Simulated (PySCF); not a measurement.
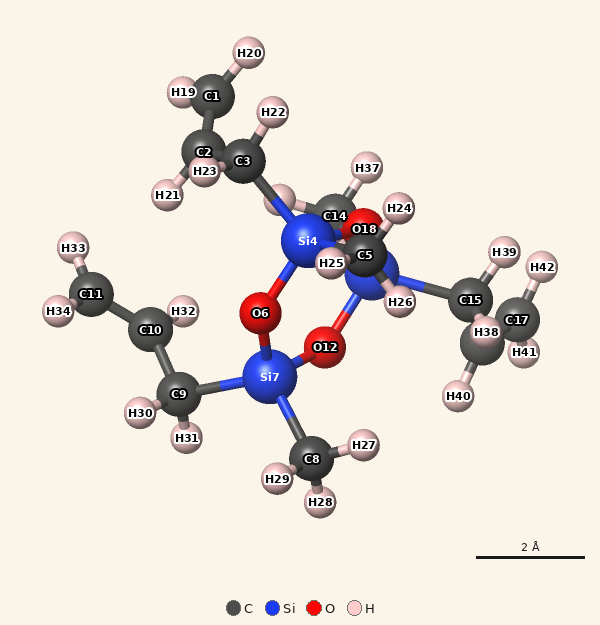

Fig. 1: The structure (ball-and-stick view, seen at a tilt; atoms are numbered from 1 in the order of the input). Bond lengths as drawn: C–C 1.32 to 1.49 Å, C–H 1.08 to 1.09 Å, C–Si 1.89 to 1.91 Å and O–Si 1.63 Å.

## Excited-state calculation, with input and output: C12H24O3Si3

- system: C12H24O3Si3, SMILES C=CC[Si@]1(C)O[Si@@](C)(CC=C)O[Si@](C)(CC=C)O1
- method: TDDFT PBE0/6-31+G*, vertical, gas phase, core orbitals frozen in the response (PySCF 2.14.0)

The geometry comes from this level: GFN2-xTB.

## Log
```
final grid: 142514 points
cycle   1  E = -1564.5733195634  dE =  2.468e+00  |g| = 1.321e+00  |ddm| = 1.059e+01
cycle   2  E = -1564.3013185889  dE =  2.720e-01  |g| = 1.775e+00  |ddm| = 9.065e+00
cycle   3  E = -1564.9278892460  dE = -6.266e-01  |g| = 2.065e-01  |ddm| = 5.992e+00
cycle   4  E = -1564.9372928592  dE = -9.404e-03  |g| = 4.225e-02  |ddm| = 7.018e-01
cycle   5  E = -1564.9377585026  dE = -4.656e-04  |g| = 5.826e-03  |ddm| = 1.288e-01
cycle   6  E = -1564.9377666110  dE = -8.108e-06  |g| = 2.899e-03  |ddm| = 3.409e-02
converged SCF energy = -1564.9377666110

Static polarisability (au): isotropic 207.154, principal 183.842 214.371 223.249

Singlet excitations
state   eV       nm        f      main configurations
  1   5.9803    207.3   0.00721   H->L 0.78
  2   6.0712    204.2   0.00208   H-1->L 0.66, H->L+3 0.11
  3   6.1733    200.8   0.00276   H-2->L 0.65
  4   6.1843    200.5   0.04075   H->L+1 0.72, H-1->L+1 0.11
  5   6.3095    196.5   0.12168   H-1->L+1 0.40, H->L+2 0.35
  6   6.3375    195.6   0.07190   H->L+2 0.41, H-1->L+1 0.28, H-2->L+1 0.10
  7   6.4160    193.2   0.03247   H-1->L+2 0.21, H->L+5 0.17, H-1->L+5 0.15
  8   6.4363    192.6   0.12931   H-1->L+2 0.41, H->L+3 0.25, H-1->L+3 0.08
  9   6.4615    191.9   0.08422   H->L+4 0.52, H-2->L+1 0.10
 10   6.4725    191.6   0.04611   H->L+3 0.23, H-2->L+1 0.20, H->L+5 0.10
 11   6.5220    190.1   0.07811   H-2->L+1 0.34, H->L+5 0.14, H->L+3 0.11
 12   6.5456    189.4   0.02278   H-2->L+2 0.33, H-2->L 0.13, H-2->L+4 0.08
 13   6.5768    188.5   0.00981   H-1->L+3 0.42, H-1->L+4 0.13, H->L+5 0.12
 14   6.6227    187.2   0.03273   H-2->L+3 0.20, H-1->L+5 0.20, H-1->L+4 0.18
 15   6.6698    185.9   0.00466   H-1->L+4 0.24, H-1->L+2 0.18, H-1->L+5 0.15
 16   6.6990    185.1   0.00262   H-2->L+4 0.28, H-2->L+6 0.21, H-1->L+6 0.15
```

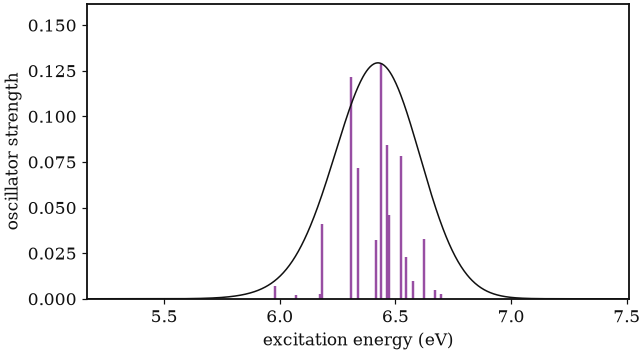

Fig. 2: Computed excitations as sticks (degenerate states added up, dark ones marked on the axis), with a Gaussian envelope of 0.35 eV full width at half maximum, scaled to the tallest. Of the 16 states the lowest lies at 5.98 eV (f = 0.007); the strongest line is at 6.44 eV, or 193 nm (f = 0.129).

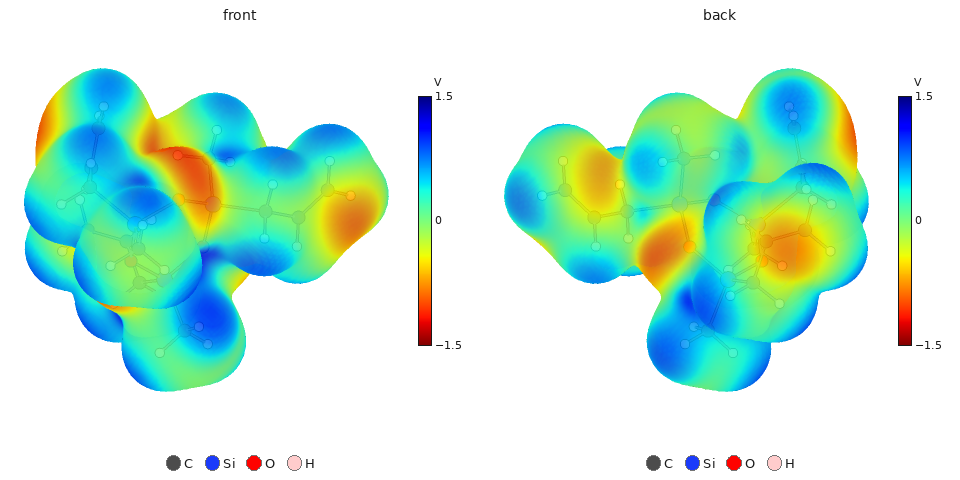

Fig. 3: The electrostatic potential painted on the density surface at 0.002 e/bohr³, seen face on and from behind; red is negative and blue positive. Its dipole moment is 1.07 D.

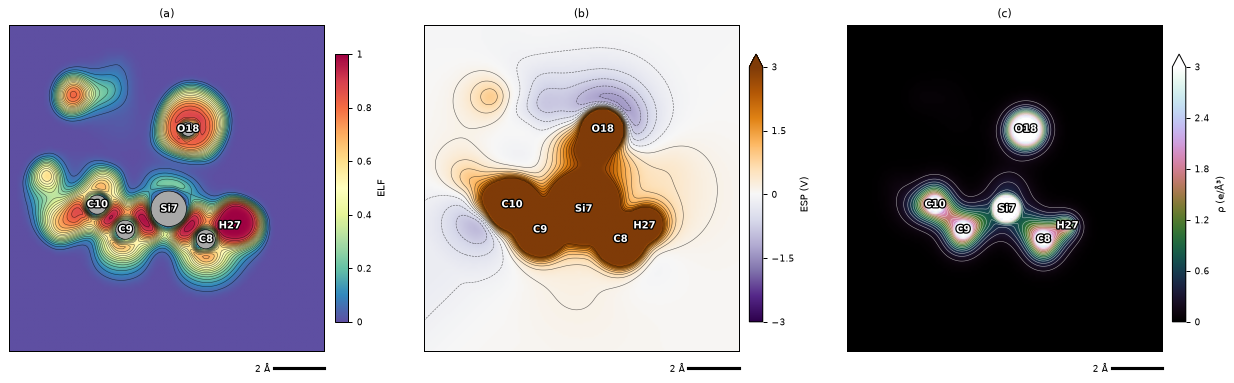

Fig. 4: (a) ELF; (b) molecular electrostatic potential; (c) electron density on the plane of atoms Si7, C9 and C10. Grey discs, where drawn, cover atomic cores. Atoms in the plane: Si, C, O and H.

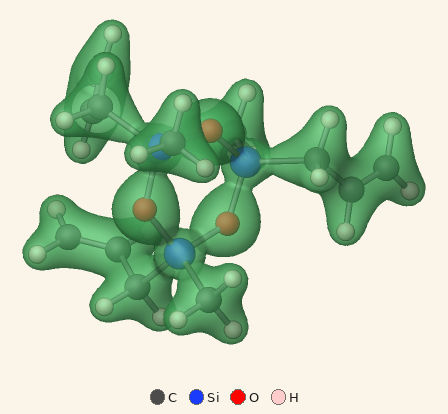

Fig. 5: Isosurface of the electron density at 0.6 e/Å³ (green), seen at a tilt. At this value the surface is in one piece. On the grid the lowest density along these lines, outside the cores, is 2.4 e/Å³ (C–C, 1.32 Å), 0.96 e/Å³ (Si–O, 1.63 Å), 0.81 e/Å³ (C–Si, 1.89 Å) and 1.9 e/Å³ (C–H, 1.08 Å).

The run was set up as follows.

## Input file
```
{"job": {"kind": "uv", "basis": "6-31+G*", "grid": 1, "kgrid": 0, "vcut": null, "nstates": 16, "ntriplets": 0, "tda": false, "delta": [], "pop": false, "xc": "PBE0", "scf": {"conv": 0.0001}}, "charge": 0, "multiplicity": 1}
C     -0.179012     3.799593     0.627940
C      0.170634     3.085044    -0.426912
C     -0.754364     2.676719    -1.520015
Si    -1.036700     0.791623    -1.530070
C     -2.270175     0.168968    -2.827671
O      0.413345     0.081106    -1.785385
Si     1.174318    -1.111346    -0.972181
C      0.980788    -2.724662    -1.949959
C      2.978664    -0.592848    -0.644368
C      3.073631     0.634491     0.192237
C      3.569882     1.789364    -0.215243
O      0.441215    -1.282905     0.475791
Si    -0.888310    -0.572354     1.106644
C     -0.372035     0.545034     2.545102
C     -2.110621    -1.962508     1.555387
C     -1.526708    -2.864099     2.583434
C     -1.930626    -2.933949     3.838737
O     -1.585275     0.327096    -0.066317
H      0.527495     4.060063     1.398371
H     -1.186227     4.160286     0.761905
H      1.187094     2.728515    -0.533160
H     -1.709319     3.189830    -1.414457
H     -0.327272     2.964573    -2.480994
H     -3.253704     0.594781    -2.661290
H     -1.955974     0.440653    -3.829549
H     -2.366224    -0.912030    -2.791313
H     -0.067155    -2.972174    -2.090587
H      1.452883    -3.558742    -1.442319
H      1.432944    -2.637092    -2.931998
H      3.501760    -0.444062    -1.587252
H      3.468174    -1.416383    -0.123685
H      2.680457     0.533548     1.195144
H      3.612581     2.651934     0.428648
H      3.960558     1.917452    -1.212025
H      0.153715    -0.021086     3.307397
H      0.274386     1.350381     2.207578
H     -1.241707     0.995724     3.011757
H     -2.343263    -2.539521     0.658665
H     -3.039998    -1.531497     1.924192
H     -0.696686    -3.468527     2.243807
H     -1.464928    -3.588346     4.555534
H     -2.752408    -2.336727     4.199127
```

The first line tells a small driver script what to run in PySCF; the rest is the geometry in Å.

Launch command:
```bash
OMP_NUM_THREADS=1 python <driver script> task.json out
```

## Key numbers

| quantity | value |
| --- | --- |
| outcome | converged |
| total energy | −1564.937767 hartree |
| HOMO | −6.81 eV |
| LUMO | −0.08 eV |
| dipole moment | 1.07 D |
| mean polarisability | 207.15 a.u. |
| lowest excitation | 5.98 eV |
| hardware | 1 CPU thread, shared host |
| wall time | 4.6 min |
| peak memory | 0.91 GiB |

## Notes

Settings chosen away from the usual ones: PBE0/6-31+G*; 16 states, virtual cutoff None; conv 0.0001.

Hardware used: one thread of Intel Xeon Platinum 8259CL. The machine was shared with other jobs.
